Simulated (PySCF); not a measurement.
# C2H2OS (SMILES O=C1CS1), step by step

Wanted: a structure relaxation (SVWN5/4-31G), then a single-point energy (CCSD(T)/6-31+G*), then the excited states (TDA-M06/def2-TZVP) of C2H2OS. 

The results are computed with PySCF 2.14.0.

1 further run of the same task is left out (for a faulty analytic Hessian).

## Step 1: Starting point

The species is C2H2OS (6 atoms), meant as a singlet with charge 0. SMILES: `O=C1CS1`. Geometry: a rough force-field guess. The run starts from this shape.

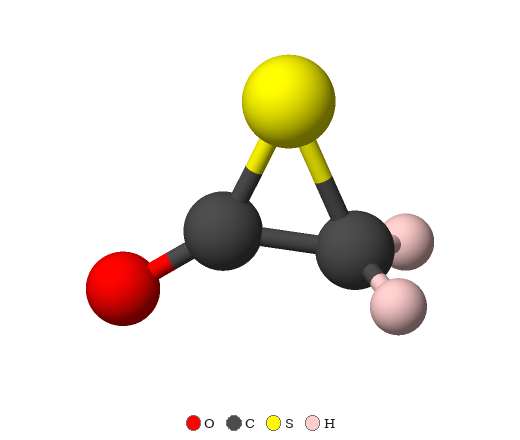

Viewed from a chosen angle; oxygen red, carbon dark grey, sulfur yellow, hydrogen pink.

## Step 2: A geometry optimisation at SVWN5/4-31G (density fitting) (run 1)

Contents of input.py:

```python
from pyscf import gto, dft
from pyscf.geomopt.geometric_solver import kernel as optimise

system = gto.M(
    atom='''
O        0.010500      -1.894100       0.533000
C       -0.256800      -0.764500       0.046300
C        0.258600       0.539300       0.032500
S       -1.190700       0.119900      -0.928100
H        1.133100       0.737000      -0.612900
H        0.087300       1.198300       0.882900
''',
    verbose=3,
    charge=0,
    basis='4-31g',
    max_memory=1860,
    spin=0,
)

calc0 = dft.RKS(system, xc='svwn')
calc0 = calc0.density_fit()
converged, mol_eq = optimise(calc0, maxsteps=100)
print('converged:', converged)
print(mol_eq.tostring())

calc0.reset(mol_eq)
system = mol_eq
calc0.kernel()
e_final = calc0.e_tot
print('E = %.10f Eh' % e_final)
```

The run is started by

```sh
OMP_NUM_THREADS=1 python input.py
```

Standard output:

```text
maxiter                   100
[... 58 lines left out ...]
WARN: Mole.unit (angstrom) is changed to Bohr
[... 27 lines left out ...]
WARN: Even tempered Gaussians are generated as DF auxbasis for  O S C H
[... 51 lines left out ...]
WARN: Even tempered Gaussians are generated as DF auxbasis for  O S C H
[... 51 lines left out ...]
WARN: Even tempered Gaussians are generated as DF auxbasis for  O S C H
[... 51 lines left out ...]
WARN: Even tempered Gaussians are generated as DF auxbasis for  O S C H
[... 40 lines left out ...]
Converged! =D
[... 1 line left out ...]
converged: True
O          -0.01487632       -1.91635820        0.54732171
C          -0.18372342       -0.81185480        0.09498376
C           0.28549558        0.55522187        0.02505321
S          -1.32750618        0.14385340       -1.01631579
H           1.17228127        0.78006472       -0.57887791
H           0.11830712        1.21729601        0.88258542

WARN: Even tempered Gaussians are generated as DF auxbasis for  O S C H

converged SCF energy = -547.519940055682
E = -547.5199400557 Eh
```

Wall time 60 s (1 thread of Intel Xeon at 2.50GHz (Skylake/Cascade Lake), shared host); peak memory 0.26 GiB.

Steps, from the record of the run:

| step | energy from the first frame kept (eV) | largest force (eV/Å) |
| --- | --- | --- |
| 0 | 0.0000 | 9.1599 |
| 1 | -0.7633 | 2.9363 |
| 2 | -0.8954 | 1.0366 |
| 3 | -0.9241 | 0.2999 |
| 4 | -0.9282 | 0.1702 |
| 5 | -0.9293 | 0.1130 |
| 6 | -0.9296 | 0.0575 |
| 7 | -0.9297 | 0.0217 |
| 8 | -0.9297 | 0.0086 |

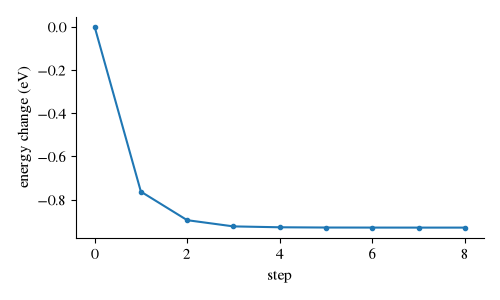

Energy along the run.

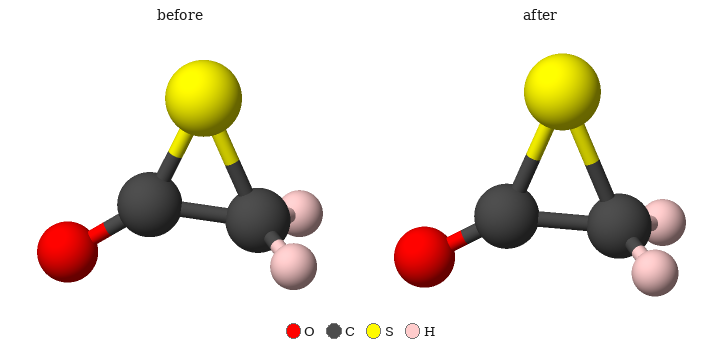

Before and after, at one scale.

After the run. Bond lengths: O1–C2 1.205 Å, C2–C3 1.447 Å, C2–S4 1.859 Å, C3–H5 1.096 Å, C3–H6 1.096 Å. Angles: O1–C2–C3 147.0°, O1–C2–S4 141.4°, C3–C2–S4 71.6°, C2–C3–H5 118.9°, C2–C3–H6 118.9°, H5–C3–H6 115.5°. A long bond or contact: C3–S4 1.964 Å.

## Step 3: A single-point energy at CCSD(T)/6-31+G(d) (Cartesian functions) (run 3)

Contents of run.py:

```python
from pyscf import gto, scf, cc

system = gto.M(
    atom='''
O       -0.014876      -1.916358       0.547322
C       -0.183723      -0.811855       0.094984
C        0.285496       0.555222       0.025053
S       -1.327506       0.143853      -1.016316
H        1.172281       0.780065      -0.578878
H        0.118307       1.217296       0.882585
''',
    verbose=3,
    max_memory=1860,
    basis='6-31+g*',
    cart=True,
)

mf = scf.RHF(system)
mf.kernel()

mycc = cc.CCSD(mf, frozen=8)
mycc.kernel()
e_t = mycc.ccsd_t()
energy = mycc.e_tot + e_t
print(f'total energy: {energy:.8f} hartree')
dip = mf.dip_moment()
pop, q = mf.mulliken_pop()
```

The run is started by

```sh
OMP_NUM_THREADS=1 python run.py
```

Standard output:

```text
converged SCF energy = -549.219636896076
[... 2 lines left out ...]
total energy: -549.83636018 hartree
Dipole moment(X, Y, Z, Debye):  1.41445,  2.83705,  0.17212
[... 91 lines left out ...]
charge of    5H =      0.27101
```

It took 72 s on 1 thread of Intel Xeon at 2.50GHz (Skylake/Cascade Lake), shared host; peak memory 0.38 GiB.

## Step 4: The vertical excitations at TDA-M06/def2-TZVP (spin of roots triplet) (run 4)

Contents of input.py:

```python
from pyscf import gto, dft, tdscf

molecule = gto.Mole()
molecule.atom = [
    ('O', (-0.014876, -1.916358, 0.547322)),
    ('C', (-0.183723, -0.811855, 0.094984)),
    ('C', (0.285496, 0.555222, 0.025053)),
    ('S', (-1.327506, 0.143853, -1.016316)),
    ('H', (1.172281, 0.780065, -0.578878)),
    ('H', (0.118307, 1.217296, 0.882585)),
]
molecule.basis = 'def2-tzvp'
molecule.max_memory = 1860
molecule.verbose = 3
molecule.charge = 0
molecule.build()

mf = dft.RKS(molecule)
mf.xc = 'm06'
mf.kernel()

energy = mf.e_tot
print('E = %.10f Eh' % energy)

td = tdscf.TDA(mf)
td.nstates = 5
td.singlet = False
td.kernel()
td.analyze()
roots = td.e * 27.211386
```

The run is started by

```sh
OMP_NUM_THREADS=1 python input.py
```

Standard output:

```text
converged SCF energy = -550.756030580023
E = -550.7560305800 Eh
Excitation energies (eV)
[4.04577722 4.25292916 4.28222851 4.63847396 5.69452771]

** Triplet excitation energies and oscillator strengths **
```

Run time: 12 min. Hardware: 1 thread of Intel Xeon at 2.50GHz (Skylake/Cascade Lake), shared host; peak memory 1.2 GiB.

The roots found:

| excited state | energy (eV) |
| --- | --- |
| 1 | 4.046 |
| 2 | 4.253 |
| 3 | 4.282 |
| 4 | 4.638 |
| 5 | 5.695 |

## Step 5: Outcome

```
                                                           quantity          value
                        run 1, SVWN5/4-31G: total energy at the end  -547.51994 Eh
                                  run 1, SVWN5/4-31G: dipole moment         2.60 D
                                    run 1, SVWN5/4-31G: HOMO energy       -6.34 eV
                                    run 1, SVWN5/4-31G: LUMO energy       -2.33 eV
                                  run 1, SVWN5/4-31G: HOMO–LUMO gap        4.02 eV
                               run 3, CCSD(T)/6-31+G*: total energy  -549.83636 Eh
       run 3, CCSD(T)/6-31+G*: dipole moment (Hartree–Fock density)         3.17 D
        run 3, CCSD(T)/6-31+G*: HOMO energy (Hartree–Fock orbitals)      -10.52 eV
        run 3, CCSD(T)/6-31+G*: LUMO energy (Hartree–Fock orbitals)        1.35 eV
      run 3, CCSD(T)/6-31+G*: HOMO–LUMO gap (Hartree–Fock orbitals)       11.87 eV
run 3, CCSD(T)/6-31+G*: correlation energy (8 core orbitals frozen)     -616.7 mEh
                             run 3, CCSD(T)/6-31+G*: (T) correction     -26.36 mEh
                              run 3, CCSD(T)/6-31+G*: T1 diagnostic          0.020
        run 4, TDA-M06/def2-TZVP: ground-state or mean-field energy  -550.75603 Eh
    run 4, TDA-M06/def2-TZVP: dipole moment (M06 Kohn–Sham density)         2.60 D
     run 4, TDA-M06/def2-TZVP: HOMO energy (M06 Kohn–Sham orbitals)       -7.60 eV
     run 4, TDA-M06/def2-TZVP: LUMO energy (M06 Kohn–Sham orbitals)       -1.29 eV
   run 4, TDA-M06/def2-TZVP: HOMO–LUMO gap (M06 Kohn–Sham orbitals)        6.31 eV
         run 4, TDA-M06/def2-TZVP: lowest triplet excitation energy        4.05 eV
```

The optimisation (run 1, SVWN5/4-31G) took 8 steps and changed the energy by -0.930 eV. Mulliken charges (run 1, SVWN5/4-31G) run from -0.39 on C3 to +0.25 on H5. The triples (run 3, CCSD(T)/6-31+G*) make up 4.3 % of the correlation energy. Mulliken charges (run 4, TDA-M06/def2-TZVP) of the mean-field density run from -0.31 on O1 to +0.27 on C2; they depend strongly on the basis.
